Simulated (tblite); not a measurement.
# Frequency calculation of C4H5Ge (charge +1)

C4H5Ge, charge +1, computed with GFN2-xTB harmonic vibrations, gas phase (tblite 0.8.0).

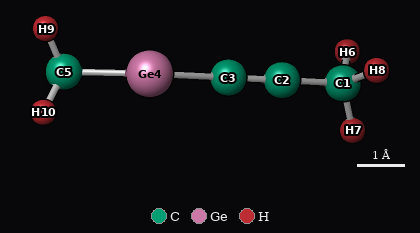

*The structure as given in the input (ball-and-stick view, seen at a tilt; atoms are numbered from 1 in the order of the input). Sticks mark near contacts.*

Bond lengths as drawn: C–C 1.22 to 1.42 Å, C–Ge 1.86 to 1.88 Å and C–H 1.09 to 1.10 Å.

## Input
```
{"job": {"kind": "ir", "xc": "GFN2-xTB", "basis": "xTB"}, "charge": 1, "multiplicity": 1}
C      3.927653    -0.040691    -0.333734
C      2.586670     0.372663    -0.139368
C      1.429530     0.754704    -0.039400
Ge    -0.346305     1.254255     0.303683
C     -1.942890     2.035778    -0.228074
H      4.501908     0.757093    -0.807845
H      3.955420    -0.923379    -0.975429
H      4.382699    -0.284864     0.627906
H     -2.191161     2.886230     0.417517
H     -2.751726     1.295860    -0.228693
```

The first line tells a small driver script what to run in tblite; the rest is the geometry in Å.

Hardware: 1 CPU thread, shared host.

Run as:
```bash
OMP_NUM_THREADS=1 python <driver script> task.json out
```

## Output
```
mode    cm-1     km/mol
  1      -4.8      2.87
  2      75.4      6.56
  3     107.0     28.06
  4     160.9      9.93
  5     202.5      0.85
  6     316.2      1.86
  7     326.2      0.02
  8     410.7     49.24
  9     691.6     36.21
 10     748.3     20.96
 11     788.8    112.26
 12     961.9     24.40
 13     964.5     26.03
 14    1100.0      0.37
 15    1247.4     17.08
 16    1350.1     91.45
 17    1356.2     33.17
 18    1361.2     31.11
 19    2173.1    855.25
 20    2879.6     60.27
 21    2901.4     15.51
 22    2993.6      7.03
 23    2995.3     11.01
 24    3000.9     35.03
ZPE 174.163  H(298)-E 197.600  G(298)-E 87.640 kJ/mol  S 368.81 J/(mol K)
```

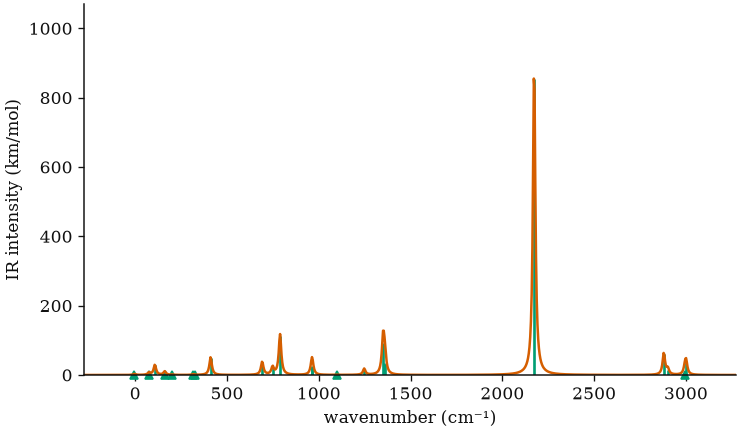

*Harmonic infrared spectrum, unscaled: sticks (degenerate modes added up, dark ones marked on the axis) with a Lorentzian envelope of 16 cm⁻¹ full width, scaled to the tallest stick.*

24 modes from 5i to 3001 cm⁻¹, none imaginary beyond the noise of the force constants (under 8i cm⁻¹). The strongest line is at 2173 cm⁻¹ (855 km/mol).

## Key numbers

```csv
quantity,value
outcome,converged
total energy,−338.8497 eV
zero-point energy,41.6260 kcal/mol
peak memory,0.64 GiB
```

Time and hardware: the GFN2-xTB harmonic vibrations run behind this (10 atoms in its input) took 0.45 s on one thread of Arm Neoverse N1. The machine was shared with other jobs, which can slow a run.
